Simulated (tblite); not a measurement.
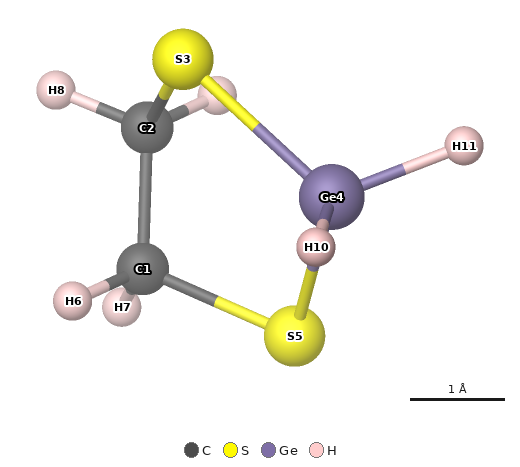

*The starting structure (ball-and-stick view, seen at a tilt; atoms are numbered from 1 in the order of the input). Sticks mark near contacts.*

Bond lengths as drawn: C–C 1.51 Å, C–H 1.09 Å, C–S 1.84 Å, Ge–H 1.52 Å and Ge–S 2.22 Å.

# Run report: C2H6GeS2, molecular dynamics

- system: C2H6GeS2, SMILES C1C[S][GeH2][S]1
- method: GFN2-xTB Langevin dynamics, gas phase (tblite 0.8.0)

**The input**
```
{"job": {"kind": "md", "xc": "GFN2-xTB", "basis": "xTB", "temperature": 400, "steps": 2000, "every": 50}, "charge": 0, "multiplicity": 1}
C     -0.796909    -1.012862    -0.182196
C     -1.206457     0.343608     0.341865
S      0.143663     1.141997     1.295808
Ge     1.736214     0.579807    -0.144628
S      0.606137    -0.893740    -1.360312
H     -0.509076    -1.678724     0.631434
H     -1.612361    -1.464135    -0.747165
H     -2.036910     0.245907     1.040777
H     -1.495037     1.009526    -0.471379
H      2.942184     0.004566     0.577773
H      2.233976     1.726721    -1.007941
```

The first line tells a small driver script what to run in tblite; the rest is the geometry in Å.

Command:
```bash
OMP_NUM_THREADS=1 python <driver script> task.json out
```

**The program's output**
```
t/fs     T/K      E/eV
    0.0   350.9   -430.16398
   25.0   206.4   -429.66731
   50.0   362.4   -429.70606
   75.0   393.5   -429.74539
  100.0   350.4   -429.53674
  125.0   463.7   -429.73657
  150.0   501.8   -429.60578
  175.0   433.6   -429.64548
  200.0   514.9   -429.88936
  225.0   294.0   -429.56876
  250.0   453.2   -429.78571
  275.0   404.9   -429.58216
  300.0   488.2   -429.60414
  325.0   545.3   -429.77228
  350.0   516.3   -429.67581
  375.0   315.7   -429.61119
  400.0   381.6   -429.69173
  425.0   493.3   -429.72398
  450.0   393.2   -429.53818
  475.0   692.9   -429.85477
  500.0   388.7   -429.48162
  525.0   546.4   -429.57184
  550.0   615.1   -429.51982
  575.0   779.1   -429.56624
  600.0   634.1   -429.54990
  625.0   488.2   -429.38623
  650.0   383.2   -429.46401
  675.0   578.8   -429.76353
  700.0   444.9   -429.57993
  725.0   350.7   -429.58580
  750.0   487.8   -429.85104
  775.0   318.8   -429.72054
  800.0   360.8   -429.61843
  825.0   269.8   -429.61459
  850.0   530.1   -429.79661
  875.0   360.9   -429.74282
  900.0   311.4   -429.81210
  925.0   341.9   -429.81070
  950.0   264.9   -429.65149
  975.0   302.4   -429.53808
 1000.0   454.7   -429.80932
```

**Trajectory as extended XYZ (Å, eV, eV/Å), 19 of the 41 frames kept, from step=0 to step=40**
```
11
Properties=species:S:1:pos:R:3:forces:R:3 step=0 time_fs=0.0 energy=-430.16398 temperature=350.9
C    -0.7969   -1.0129   -0.1822   -0.0076   0.0017   0.0042
C    -1.2065    0.3436    0.3419   -0.0056  -0.0072  -0.0032
S     0.1437    1.1420    1.2958    0.0075  -0.0017   0.0005
Ge    1.7362    0.5798   -0.1446   -0.0096   0.0021  -0.0003
S     0.6061   -0.8937   -1.3603    0.0025   0.0039  -0.0018
H    -0.5091   -1.6787    0.6314    0.0013   0.0021  -0.0054
H    -1.6124   -1.4641   -0.7472    0.0027   0.0021   0.0044
H    -2.0369    0.2459    1.0408    0.0012   0.0000  -0.0032
H    -1.4950    1.0095   -0.4714    0.0024  -0.0008   0.0026
H     2.9422    0.0046    0.5778    0.0045  -0.0012   0.0086
H     2.2340    1.7267   -1.0079    0.0006  -0.0010  -0.0065
11
Properties=species:S:1:pos:R:3:forces:R:3 step=2 time_fs=50.0 energy=-429.70606 temperature=362.4
C    -0.7342   -1.0573   -0.1765   -3.4474  -0.6403  -0.5020
C    -1.2833    0.2603    0.3604    1.4689   0.2824  -0.4592
S     0.0242    1.1089    1.3316    0.5616   0.0475   0.2323
Ge    1.7171    0.5641   -0.0376   -0.4837  -0.4812   0.1482
S     0.5803   -0.8435   -1.3854    0.2761   0.0337   0.3289
H    -0.5413   -1.6674    0.7168    0.5173  -0.1250  -0.5846
H    -1.6957   -1.5793   -0.7353    2.3084   0.9582   0.9790
H    -2.0381    0.0921    1.0797   -0.9946  -0.1747   0.4817
H    -1.5493    1.0112   -0.3742   -0.3764  -0.3243  -0.3532
H     2.8243   -0.1973    0.7570   -0.1783   0.4449  -0.3212
H     2.1239    1.7698   -0.8536    0.3480  -0.0211   0.0500
11
Properties=species:S:1:pos:R:3:forces:R:3 step=4 time_fs=100.0 energy=-429.53674 temperature=350.4
C    -0.6649   -1.3083   -0.2175    2.0023   2.3472   2.6488
C    -1.2596   -0.0246    0.3294   -1.0847   0.6817   1.4522
S    -0.1798    1.1071    1.3233    0.6550  -0.5047  -0.7185
Ge    1.5761    0.5390    0.0335   -0.2833   0.1031   0.8263
S     0.6585   -0.8535   -1.3589   -0.2607  -0.5268  -1.0504
H    -0.2418   -1.8783    0.5869    0.4630  -0.4619   0.5210
H    -1.4733   -1.7999   -0.5393   -2.5025  -2.0706  -2.1633
H    -2.0771   -0.1122    1.1301    0.6627  -0.5073  -1.5195
H    -1.6036    0.5122   -0.5465   -0.3710   0.4202   0.1244
H     2.5515   -0.2916    0.8351    0.2884   0.2263   0.0906
H     2.1275    1.7216   -0.6594    0.4307   0.2929  -0.2114
11
Properties=species:S:1:pos:R:3:forces:R:3 step=7 time_fs=175.0 energy=-429.64548 temperature=433.6
C    -0.5963   -1.7076   -0.2127    0.7474   0.8721  -0.2397
C    -1.3870   -0.4648    0.1636    1.4896   0.2707  -1.0861
S    -0.4733    0.8482    1.1613    0.0734  -0.7295  -0.3172
Ge    1.4591    0.6046    0.0428    0.0985  -1.2631   1.8635
S     0.8389   -0.9991   -1.2716   -0.5579  -1.4180  -0.0979
H    -0.3092   -2.1992    0.7083    0.7243  -0.1493  -0.0096
H    -1.0842   -2.4714   -0.8513    0.0273   0.9107   0.2164
H    -2.1905   -0.7418    0.7549   -1.6854  -0.2221   0.9712
H    -1.6365    0.0397   -0.7579   -0.5796   0.1835  -0.0958
H     2.6687    0.0461    1.0055   -0.7583   0.4866  -0.5355
H     1.9234    1.7934   -0.6197    0.4206   1.0585  -0.6694
11
Properties=species:S:1:pos:R:3:forces:R:3 step=9 time_fs=225.0 energy=-429.56876 temperature=294.0
C    -0.6288   -1.6422   -0.3267    0.7734   0.2740   0.0757
C    -1.4968   -0.3877   -0.1040   -0.4618  -1.6435   0.9030
S    -0.5413    0.7656    1.0319   -1.1360  -0.1871  -0.4212
Ge    1.4189    0.6026    0.0685   -0.3991  -0.3080  -0.3421
S     1.0413   -1.2522   -1.1432   -0.7219   0.0684   0.3367
H    -0.3160   -2.2859    0.4924   -0.2197   0.7030   0.7883
H    -1.1568   -2.3430   -0.9309   -0.3163  -0.2201  -1.1284
H    -2.4775   -0.7369    0.4976    2.0188   0.9898  -1.3115
H    -1.7436   -0.0344   -1.1385    0.1029   0.3222   1.2469
H     2.4540    0.8055    1.1291    0.2927  -0.2981   0.2337
H     1.6586    1.7335   -0.8724    0.0670   0.2994  -0.3812
11
Properties=species:S:1:pos:R:3:forces:R:3 step=11 time_fs=275.0 energy=-429.58216 temperature=404.9
C    -0.6125   -1.6933   -0.4196    1.0689  -0.7392  -1.4524
C    -1.4437   -0.4368   -0.2445    2.8137   0.1806   0.4101
S    -0.6487    0.7989    1.0125    0.0142  -1.1549  -0.9193
Ge    1.4022    0.5557    0.0437   -1.0344   1.2879  -0.8938
S     1.2228   -1.3767   -0.9726   -1.1909  -0.1570   0.4632
H    -0.5697   -2.4159    0.3881    0.0440   0.5609   0.6033
H    -0.8946   -2.3554   -1.2819   -0.3379   0.9665   0.4027
H    -2.4039   -0.6944    0.0286   -1.8610  -0.3297   0.9879
H    -1.4693    0.1507   -1.1284   -0.0045   0.3148  -0.9303
H     2.4881    0.6770    1.0163    0.6602  -0.0082   0.6515
H     1.6607    1.8243   -1.0246   -0.1725  -0.9216   0.6771
11
Properties=species:S:1:pos:R:3:forces:R:3 step=13 time_fs=325.0 energy=-429.77228 temperature=545.3
C    -0.4455   -1.9443   -0.1718    1.3078   1.3053   0.6061
C    -1.2275   -0.6633   -0.3596   -0.8490   0.8567   0.3808
S    -0.6310    0.6813    0.8637   -0.7080  -0.5857  -0.5254
Ge    1.4019    0.6425    0.0845   -0.2305  -1.8570   0.3473
S     1.2962   -1.5100   -0.7511   -0.0354   0.2934   0.2539
H    -0.3118   -2.1875    0.8980   -0.3896  -0.0602  -0.5076
H    -0.6864   -2.8137   -0.7614   -0.4347   0.0735  -0.1364
H    -2.3272   -0.6832   -0.1529    0.8782  -0.4062  -0.0792
H    -1.0819   -0.1944   -1.3477   -0.0766  -0.4826   0.2768
H     2.3484    0.8059    1.2181    0.3173   0.0548   0.2565
H     1.7862    1.5054   -1.0097    0.2204   0.8081  -0.8728
11
Properties=species:S:1:pos:R:3:forces:R:3 step=16 time_fs=400.0 energy=-429.69173 temperature=381.6
C    -0.2466   -1.9819   -0.0968    1.2925   1.1498  -0.1140
C    -1.1281   -0.8102   -0.2130   -0.5984   2.4596  -1.8142
S    -0.6785    0.7058    0.7624    0.1791  -0.3564   0.2656
Ge    1.4225    0.5336    0.1265    0.5570   0.0168   0.8385
S     1.5963   -1.5811   -0.4051   -0.9294  -0.4430  -0.2571
H    -0.2677   -2.1882    0.9374    0.0371  -1.2394   0.9686
H    -0.5393   -2.7275   -0.8034    0.0223  -0.6434  -0.0177
H    -2.1429   -0.9980    0.0677   -0.5629  -0.4719   0.4408
H    -1.2185   -0.3423   -1.2314    0.2876  -0.8532   0.3632
H     2.4958    0.9232    1.1334   -0.2246  -0.1777   0.4092
H     1.8926    1.4311   -0.9256   -0.0602   0.5588  -1.0829
11
Properties=species:S:1:pos:R:3:forces:R:3 step=18 time_fs=450.0 energy=-429.53818 temperature=393.2
C    -0.2302   -1.9965    0.2090    1.3197   1.1358  -1.7848
C    -1.0076   -0.8056   -0.4008   -0.4161  -0.7826   1.2568
S    -0.5988    0.6100    0.6941   -0.3294   0.5458  -0.7533
Ge    1.5120    0.4541    0.1617    1.4157   0.3690  -0.4061
S     1.5974   -1.7797   -0.2840   -0.5951   0.5177   0.1275
H    -0.1063   -2.1272    1.2744   -0.9399   0.1288  -0.0043
H    -0.5717   -2.8204   -0.3676   -0.0337  -1.2122   0.1061
H    -2.0729   -0.9759   -0.1962    0.0737   0.0192  -0.1181
H    -0.8960   -0.7189   -1.5125    0.3472   0.2267   1.1166
H     2.3630    1.0178    1.3349   -0.1642  -0.3154  -0.0429
H     2.2037    1.3655   -1.0434   -0.6780  -0.6329   0.5025
11
Properties=species:S:1:pos:R:3:forces:R:3 step=20 time_fs=500.0 energy=-429.48162 temperature=388.7
C    -0.1263   -2.1906    0.1646    2.9926  -0.1686   0.3606
C    -0.9332   -1.0010   -0.2104   -1.2102  -0.7751  -1.4616
S    -0.6108    0.6347    0.5639    0.6182  -0.7172   0.3622
Ge    1.6355    0.3565    0.1476   -1.1485   0.5076   0.2194
S     1.6948   -1.7537   -0.2879   -0.0478  -0.7760   0.1877
H    -0.0025   -2.5185    1.2063   -0.6812   0.3904  -0.2298
H    -0.0890   -3.0726   -0.4825   -1.1889   0.2451   0.0730
H    -2.0048   -1.3656   -0.1687    0.8256   1.0874   0.1317
H    -0.6585   -0.7785   -1.2692   -0.6482  -0.3615   0.3838
H     2.4933    0.8093    1.2808    0.1983   0.1876   0.1683
H     1.9176    1.0379   -1.1476    0.2901   0.3803  -0.1954
11
Properties=species:S:1:pos:R:3:forces:R:3 step=22 time_fs=550.0 energy=-429.51982 temperature=615.1
C     0.0551   -2.1889    0.2504    1.1856  -2.2838  -1.5748
C    -0.9657   -1.2044   -0.3092    3.3005  -0.3232   0.1082
S    -0.5127    0.3685    0.5286   -0.8844   0.4600  -0.1244
Ge    1.6390    0.4125    0.0674   -0.3554  -1.2556  -0.6757
S     1.8875   -1.8548   -0.1375   -0.9118   0.8922  -0.2101
H     0.0687   -2.1871    1.2877   -0.3267   0.1463   1.9415
H     0.0647   -3.3289   -0.0266   -0.7365   1.9853  -0.0787
H    -1.9384   -1.4792   -0.1102   -1.9085  -0.4028   0.7402
H    -0.8169   -1.1331   -1.3633   -0.0039   0.3373  -0.8443
H     2.2427    0.8551    1.3301    0.5155   0.4881   0.3450
H     1.9540    1.1609   -1.2417    0.1256  -0.0438   0.3731
11
Properties=species:S:1:pos:R:3:forces:R:3 step=24 time_fs=600.0 energy=-429.54990 temperature=634.1
C     0.3146   -2.3368    0.3297   -0.9502   1.4368   2.3784
C    -0.7815   -1.3609   -0.1179   -0.3348   0.5313   0.1289
S    -0.4926    0.4067    0.5089    0.3412  -0.7365  -0.4077
Ge    1.6971    0.4581   -0.1131   -0.3885  -0.2899  -0.6717
S     2.0220   -1.7713   -0.0819   -0.3456  -0.3842  -0.1461
H     0.2312   -2.4625    1.4895    0.3981   0.4304  -1.6919
H    -0.0175   -3.2711   -0.0397    0.5833  -1.0297  -0.8127
H    -1.7684   -1.6724    0.3635    1.1820   0.4763  -0.8487
H    -0.8426   -1.2885   -1.2428   -0.0917  -0.1817   1.1944
H     2.6863    1.1151    0.9053   -0.3267  -0.0067  -0.3979
H     1.9173    1.0092   -1.7257   -0.0672  -0.2461   1.2750
11
Properties=species:S:1:pos:R:3:forces:R:3 step=27 time_fs=675.0 energy=-429.76353 temperature=578.8
C     0.5859   -2.0651    0.7778   -1.1646  -0.1247  -0.8000
C    -0.6116   -1.3440    0.1563    0.2856  -0.2466  -0.7047
S    -0.5350    0.4538    0.3159    0.3892   0.6571   0.2398
Ge    1.5799    0.5015   -0.3087   -0.0030  -0.1441  -1.0864
S     2.0012   -1.7454   -0.2690    0.8451   0.8911  -0.3380
H     0.7585   -1.6524    1.7453    0.1696  -0.2249   0.8988
H     0.4755   -3.1620    0.7253   -0.1802   0.4991   0.4206
H    -1.5691   -1.4703    0.6140   -0.5002  -1.0232   0.2735
H    -0.6220   -1.5625   -0.9241   -0.3375  -0.1412   0.3612
H     2.3559    1.3919    0.6669    0.1219  -0.0153  -0.2713
H     1.5470    0.9769   -1.8709    0.3741  -0.1273   1.0063
11
Properties=species:S:1:pos:R:3:forces:R:3 step=29 time_fs=725.0 energy=-429.58580 temperature=350.7
C     0.5548   -2.1160    0.8289    2.5336   0.1763  -0.7279
C    -0.6638   -1.3776    0.5483   -2.9321  -0.3064   0.0555
S    -0.6390    0.4113    0.2666    1.0913   0.6073  -0.3390
Ge    1.5440    0.5038   -0.5045   -1.4022   1.0546   1.2587
S     1.9072   -1.5582   -0.3915    0.4318  -2.3997   0.0156
H     1.0213   -1.8898    1.7905   -0.3558  -0.1025   0.0266
H     0.5108   -3.1926    0.6586   -0.2011   0.1981   0.0966
H    -1.2217   -1.4218    1.5126   -0.3181  -0.1632  -0.6890
H    -1.3068   -1.8049   -0.3038    0.9828   0.3265   1.1806
H     2.3625    1.2321    0.5587   -0.0053   0.2056  -0.2987
H     1.6923    0.9576   -1.8879    0.1751   0.4033  -0.5790
11
Properties=species:S:1:pos:R:3:forces:R:3 step=31 time_fs=775.0 energy=-429.72054 temperature=318.8
C     0.5820   -1.9061    0.8152    0.6193  -0.2603   0.2581
C    -0.8037   -1.3227    0.4449    2.8717   0.6452   1.4014
S    -0.6969    0.4837    0.1127   -0.2938   0.1585   0.3998
Ge    1.3969    0.5191   -0.6037    0.6582  -0.1762   0.8531
S     1.8774   -1.7080   -0.5288   -0.8212   0.6901   0.2160
H     1.0561   -1.5155    1.7541   -0.7225   0.0869  -0.7520
H     0.5624   -3.0001    0.9495   -0.3586   0.3273  -0.1599
H    -1.4947   -1.5922    1.1955   -0.7398   0.2536   0.9705
H    -1.1107   -1.7001   -0.4468   -0.8525  -1.3703  -2.5289
H     2.3313    1.1333    0.5555   -0.4228  -0.1372  -0.6010
H     1.5486    1.4249   -1.8202    0.0620  -0.2178  -0.0570
11
Properties=species:S:1:pos:R:3:forces:R:3 step=33 time_fs=825.0 energy=-429.61459 temperature=269.8
C     0.4647   -1.7777    0.7553    1.2797  -1.8487  -1.8209
C    -0.8220   -1.3478    0.1437    0.0610  -0.8125  -1.2603
S    -0.7740    0.4569   -0.1017   -0.6310   0.2132  -0.0187
Ge    1.3354    0.5166   -0.6864    0.4376   0.9058  -0.9054
S     1.8913   -1.5752   -0.5587   -0.8398  -0.3672   1.1490
H     0.8457   -1.3987    1.6553    0.0144   1.2271   1.0283
H     0.4655   -2.8533    0.9118   -0.1240  -0.3775  -0.1576
H    -1.6455   -1.5609    0.8505    0.1985   0.0342  -0.7059
H    -0.9007   -1.9251   -0.9132   -0.2940   1.2640   2.2673
H     2.1176    1.5317    0.1138    0.0897  -0.0337   0.3979
H     1.6101    1.0692   -2.0950   -0.1921  -0.2047   0.0263
11
Properties=species:S:1:pos:R:3:forces:R:3 step=36 time_fs=900.0 energy=-429.81210 temperature=311.4
C     0.4465   -2.1834    0.2953   -1.3893   0.9384   1.9520
C    -0.9044   -1.5256   -0.0909    0.2918   0.0750   0.5489
S    -0.7722    0.3114   -0.3323   -0.6404  -0.0851   0.3696
Ge    1.3621    0.5732   -0.7521   -0.2526  -0.5613  -0.4502
S     1.9019   -1.5932   -0.6167    0.1623  -0.0255  -0.0544
H     0.5005   -2.0069    1.4246    0.6483  -0.0705  -1.2663
H     0.3879   -3.2545    0.1724    0.0562  -0.2119  -0.3054
H    -1.7068   -1.6539    0.6936    1.0323   0.0300  -0.6855
H    -1.2588   -1.9425   -1.0118   -0.2476  -0.0964  -0.5722
H     2.1444    1.4507    0.1452    0.2495   0.2783   0.6290
H     1.4741    1.3082   -2.0771    0.0894  -0.2711  -0.1654
11
Properties=species:S:1:pos:R:3:forces:R:3 step=38 time_fs=950.0 energy=-429.65149 temperature=264.9
C     0.3838   -1.9996    0.4125   -1.3652  -0.1192  -0.4359
C    -0.8643   -1.4832   -0.2423   -0.5243   0.6499  -2.0725
S    -0.8986    0.4217   -0.1350    0.9517  -1.2917  -0.6585
Ge    1.3262    0.4789   -0.7493   -0.5794   1.2381  -0.5657
S     1.8258   -1.6516   -0.6335    0.2050  -0.2761   0.5613
H     0.3645   -1.5539    1.3759    0.8451   0.3480   0.9943
H     0.1845   -3.0488    0.5165    0.6483  -0.7880   0.0127
H    -1.8032   -1.7942    0.1862   -0.0705  -0.0712   0.6414
H    -0.9242   -1.8910   -1.3138    0.1916   1.0342   1.0380
H     1.9729    1.6873    0.0503   -0.0615  -0.6141  -0.0812
H     1.6496    0.8774   -2.2578   -0.2406  -0.1098   0.5661
11
Properties=species:S:1:pos:R:3:forces:R:3 step=40 time_fs=1000.0 energy=-429.80932 temperature=454.7
C     0.3595   -2.1642    0.3700   -1.1467   0.7583   0.9727
C    -0.9595   -1.5090   -0.1634    0.4884   0.0935   0.6599
S    -0.9307    0.3950    0.0584   -0.0931  -1.4385  -0.1511
Ge    1.1775    0.5203   -0.5988    0.2468   0.0628   1.1596
S     1.7787   -1.6338   -0.6056    0.2665   0.2508  -0.2812
H     0.5406   -1.7383    1.4159   -0.3510  -0.9660  -1.0622
H     0.3197   -3.2839    0.3581   -0.0466   1.0823   0.0613
H    -1.8428   -1.9344    0.3338    0.3582   0.4385   0.1848
H    -1.1180   -1.6435   -1.2191    0.2521  -0.2037  -0.4305
H     1.7952    1.5038    0.4478    0.0139  -0.4081  -0.1774
H     1.6300    1.0932   -1.8661    0.0115   0.3300  -0.9359
```

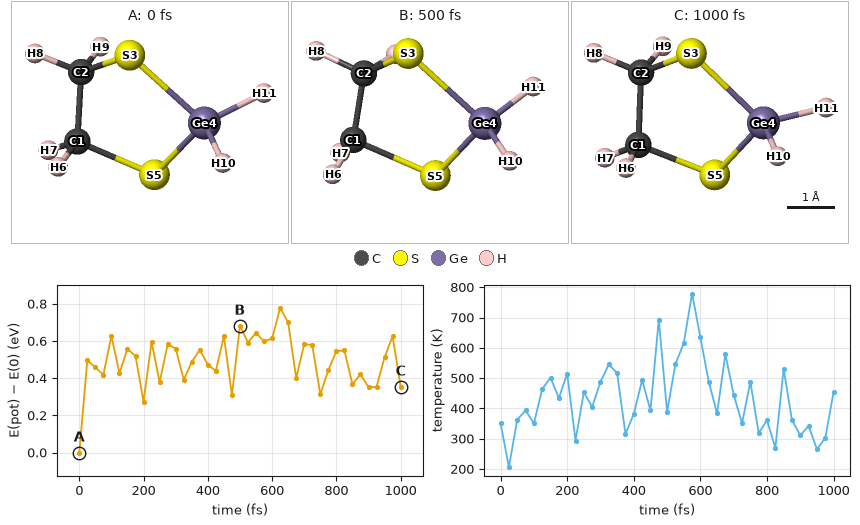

*Frames of the molecular dynamics (ball-and-stick, seen at a tilt) above the curves, on which the letters mark them.*

The trajectory kept here has 41 frames over 1000 fs. The temperature starts at 351 K, ranges from 206 to 779 K and averages 439 K over the second half. The potential energy ends 0.355 eV above its first value. After an unweighted best fit of the last frame on the first, the root-mean-square displacement is 0.13 Å, and H11 has moved furthest (0.23 Å).

**Results in brief**

```csv
quantity,value
outcome,finished
mean temperature over the second half,439 K
trajectory,"41 frames kept, 1000 fs"
hardware,"1 CPU thread, shared host"
wall time,11 s
peak memory,0.18 GiB
```

Hardware: one thread of Intel Xeon Platinum 8488C. The machine was shared with other jobs.
